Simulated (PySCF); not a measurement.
## Run report: C$_{5}$H$_{13}$NSi, NMR shielding calculation

C$_{5}$H$_{13}$NSi, computed with GIAO PBE0/ANO-RCC-VDZP NMR shielding, non-relativistic, gas phase (PySCF 2.14.0).

The run did not end well. The geometry comes from this level: GFN2-xTB.

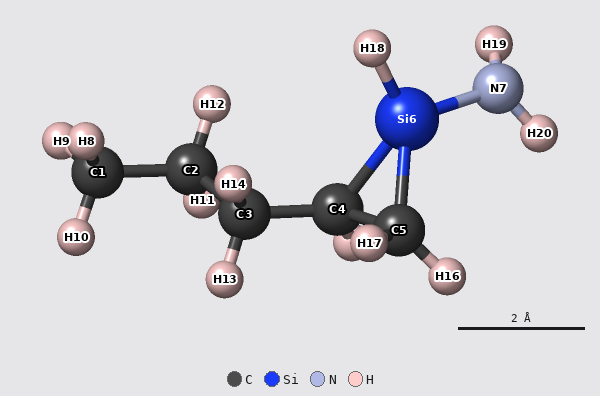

Fig. 1: The input geometry (ball-and-stick view, seen at a tilt; atoms are numbered from 1 in the order of the input). Bond lengths as drawn: C–C 1.51 to 1.55 Å, C–H 1.08 to 1.10 Å, C–Si 1.88 to 1.89 Å, H–N 1.01 Å, H–Si 1.45 Å and N–Si 1.72 Å.

## The input
```
{"job": {"kind": "nmr", "xc": "PBE0", "basis": "ANO-RCC-VDZP", "pop": false, "scf": {"max_cycle": 1, "conv": 0.1}}, "charge": 0, "multiplicity": 1}
C     -3.021753     0.543193    -0.556890
C     -1.587453     0.091656    -0.803207
C     -0.862433    -0.247628     0.497126
C      0.568225    -0.671464     0.254902
C      1.509740    -0.678128     1.485521
Si     2.001724     0.555190     0.160416
N      3.470926     0.295159    -0.701382
H     -3.039355     1.432676     0.069431
H     -3.518614     0.774845    -1.496431
H     -3.586326    -0.238791    -0.052991
H     -1.589740    -0.786498    -1.453483
H     -1.035579     0.882405    -1.317634
H     -1.403586    -1.049718     1.010904
H     -0.872741     0.627575     1.151231
H      0.618609    -1.583987    -0.335428
H      2.074297    -1.586180     1.650163
H      1.057965    -0.332990     2.405196
H      1.763121     1.978048     0.298323
H      3.524287     0.605338    -1.658310
H      3.923538    -0.600024    -0.610496
```

The first line tells a small driver script what to run in PySCF; the rest is the geometry in Å.

Run as:
```bash
OMP_NUM_THREADS=1 python <driver script> task.json out
```

## Log
```
final grid: 148800 points
cycle   1  E = -542.0275747252  dE =  6.492e-01  |g| = 5.868e-01  |ddm| = 5.861e+00
SCF not converged, last energy = -542.0275747252
```

## What the run reported

| quantity | value |
| --- | --- |
| outcome | not converged |
| total energy | −542.027575 hartree |
| HOMO | −7.25 eV |
| LUMO | −0.82 eV |
| dipole moment | 2.02 D |
| hardware | 1 CPU thread, shared host |
| wall time | 5.8 s |
| peak memory | 0.74 GiB |

## What went wrong

Some settings of this run were drawn to be unusual or wrong. The run did not converge. At least one of its steps failed, so the values that rest on that step are not results.

Hardware used: one thread of Arm Neoverse V2. The machine was shared with other jobs.
